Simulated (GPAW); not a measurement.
# Eigenchannels: Al chain with two N atoms in line

The transmission of an Al chain with two N atoms in line is taken apart here into eigenchannels, independent ways through the junction (PBE in GPAW, DZP basis). They are numbered by size at each energy, so that one number can stand for different waves at different energies. Both spins are treated alike.

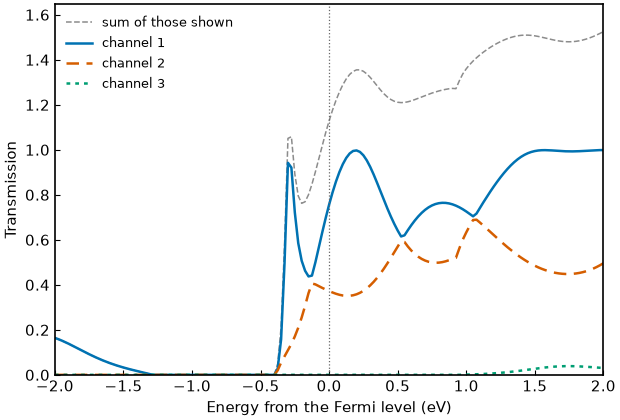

At the Fermi level channel 1, channel 2 and channel 3 pass 0.76, 0.37 and 0.00 of an electron wave for each spin; at low temperature one of them carries about 65 % of the current. In this window channel 2 passes more than a tenth only from −0.30 eV on. The leads are straight, evenly spaced chains, which a free chain of such atoms needn't be. Between the leads the chain isn't straight: an atom stands 0.9 Å off the axis.

Unless a measurement is named, the values are calculated.

The run (GPAW, transmission, PBE, LCAO, Al7N, 16 atoms, k-mesh 1×1×2, basis dzp, transverse mesh 1×1) took 3.2 min on 1 thread of Intel Xeon Platinum 8375C at 2.90GHz (Ice Lake), shared host.
